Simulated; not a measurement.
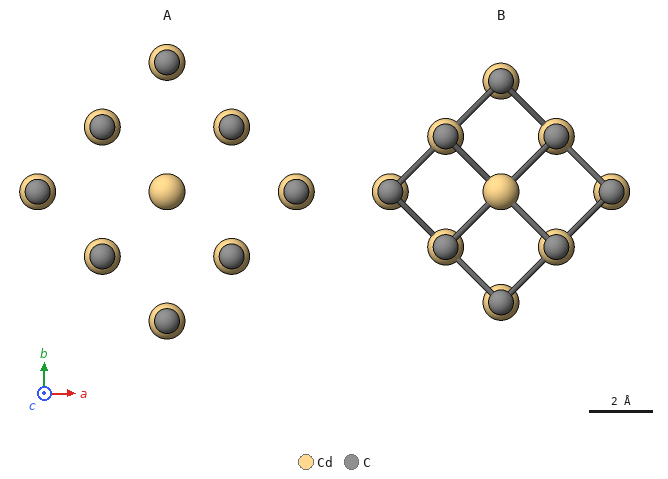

Two geometries of a crystal of CdC2 (a generated structure, set up in I4/mmm) (coarse preliminary run), drawn at one scale. One is the start of a relaxation, the other its converged end. The picture is a ball-and-stick view of the atoms within 5.0 Å of the atom that moves most (axes of the conventional cell (2 times the calculation's cell)), seen along the c axis. Lengths and directions refer to the drawn axes.

Method: DFT PBEsol, scalar-relativistic, plane waves, PAW. Settings: plane-wave cutoff 420 eV; k-point mesh 8 × 8 × 8; occupations gaussian; smearing width 0.1 eV; no spin polarisation; cell and atoms relaxed; force threshold 0.05 eV/Å; at most 80 steps.

**Which one is relaxed?**

Structure A is the relaxed one. After 7 accepted moves (9 points after the start) the energy has fallen by 343 meV per atom. The largest force component goes from 11 to 0.0052 eV/Å. Pressure: 22.72 GPa at the start and 0.25 GPa at the end. The SCF was repeated twice at an unchanged geometry on a basis and grid sized afresh for the cell, which shifted the energy by 18.3 meV per atom at most. The largest moves relative to the cell, 0.091 Å, are those of C atoms. Cd stays in place. Cell: a = b 3.567 → 4.169 Å (+16.9 %), c 5.904 → 5.431 Å (−8.0 %). Volume +25.7 %. Some distances before and after: C–Cd 2.587 → 3.013 Å, C–Cd 2.374 → 2.093 Å, C–C 1.156 → 1.244 Å. The space group stays I4/mmm (No. 139).

Cost: a run of the PBEsol cell relaxation behind this (3 atoms in its input) took 14 s (wall time) on one thread (processor not recorded). The program was a development build.
